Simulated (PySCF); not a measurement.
**Sn⁺: atomic calculation**

- system: Sn⁺, configuration 1s2 2s2 2p6 3s2 3p6 3d10 4s2 4p6 4d10 5s1 5p2, multiplicity 2.
- method: unrestricted wB97X-V, x2c-QZVPPall, spin-free X2C-1e, Gaussian nucleus (PySCF)

### The input
```python
from pyscf import gto, scf, dft, mp, cc
import basis_set_exchange as bse
mol = gto.M(atom="Sn 0 0 0", charge=1, spin=1, symmetry="D2h",
            basis=gto.basis.parse(bse.get_basis("x2c-QZVPPall", elements=["Sn"], fmt="nwchem")),
            nucmod="G")
mf = dft.UKS(mol, xc="WB97X_V").sfx2c1e()
mf.irrep_nelec = {'Ag': (8, 9), 'B1g': (2, 2), 'B2g': (2, 2), 'B3g': (2, 2), 'B1u': (4, 3), 'B2u': (4, 3), 'B3u': (3, 3)}
mf.kernel()
```

The script is an equivalent of what the driver set up; the driver started from orbitals of its own, so the log can be shorter than this script's would be, and it computed the properties (radii, ⟨L²⟩, response) afterwards. It held the occupations shell by shell, which the script's counts by irreducible representation don't always enforce.

### Log (extracts)
```
damping factor = 0
level_shift factor = 0
DIIS = <class 'pyscf.scf.diis.CDIIS'>
diis_start_cycle = 1
diis_space = 10
diis_damp = 0
SCF conv_tol = 1e-09
SCF conv_tol_grad = None
number electrons alpha = 25  beta = 24
XC functionals = WB97X_V
    N. Mardirossian and M. Head-Gordon.,  Phys. Chem. Chem. Phys. 16, 9904-9924 (2014)
NLC functional = WB97X_V
cycle= 1 E= -6175.69519210277  delta_E= -0.022  |g|= 0.0271  |ddm|= 0.239
cycle= 2 E= -6175.69557961313  delta_E= -0.000388  |g|= 0.0121  |ddm|= 0.0361
cycle= 3 E= -6175.69561588118  delta_E= -3.63e-05  |g|= 0.00731  |ddm|= 0.0123
cycle= 4 E= -6175.69562485888  delta_E= -8.98e-06  |g|= 0.000897  |ddm|= 0.00485
cycle= 5 E= -6175.69562589123  delta_E= -1.03e-06  |g|= 0.000184  |ddm|= 0.00292
cycle= 6 E= -6175.69562594409  delta_E= -5.29e-08  |g|= 3.28e-05  |ddm|= 0.00094
cycle= 7 E= -6175.69562594541  delta_E= -1.32e-09  |g|= 2.15e-06  |ddm|= 0.000197
cycle= 8 E= -6175.69562594542  delta_E= -9.09e-12  |g|= 3.04e-07  |ddm|= 1.12e-05
converged SCF energy = -6175.69562594542  <S^2> = 1.7501836  2S+1 = 2.828557
```

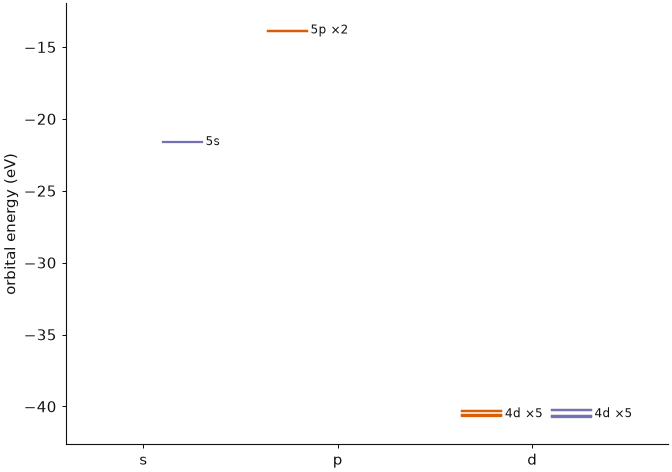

**Figure 1.** Orbital energies of the mean field, from the top down to −40.8 eV, by angular momentum, α spin at the left of each column and β at the right; ×n counts the orbitals under one label. Empty levels that the record names by l alone aren't drawn. The highest filled orbital is 5p α at −13.8 eV, the lowest empty one s α at −15.7 eV.

### Results in brief

- outcome: converged
- total energy: −6175.6956 hartree
- ⟨S²⟩: 1.750
- ⟨L²⟩: 2.00
- SCF iterations: 8
- hardware: 1 CPU thread, shared host
- CPU time: 18 s (integrals apart)

### Remarks

The driver held the occupations shell by shell, and empty s levels lie below the filled 5p. This is not the ground configuration of the species. ⟨S²⟩ is 1.75 where a pure state of this multiplicity has 0.75, so the determinant is spin-contaminated.
